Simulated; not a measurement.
# A field across eight layers of BaS(001)

Eight layers of BaS(001) in a weak electric field along the normal (PBE in the unnamed code), with the atoms relaxed in the field. The curve is the change of the local field over that of the applied one, averaged over planes and then over 3.2 Å along z; ticks mark the 8 atomic layers.

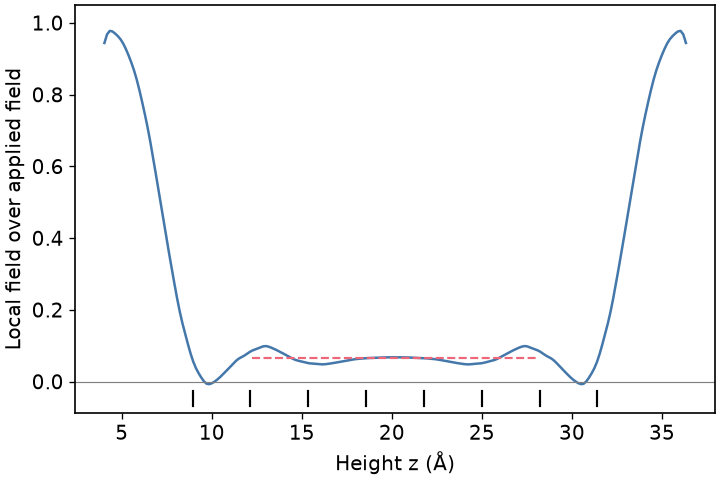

At the edges of the plot the field comes close to the applied one. In the middle it averages 0.07 of the applied field (dashed), whose inverse, about 15, is a rough figure for the permittivity of the interior across the layers, from electrons and atoms together.

Values given without a source come from calculations.

Measured cost of this study's runs, whether or not they are used above (unnamed code, relaxation of atoms, PBE, BaS, 16 atoms, k-mesh 6×6×1, cutoff 420 eV): 2 runs, 86 to 87 s each, on 4 threads of Arm Neoverse V1, shared host.
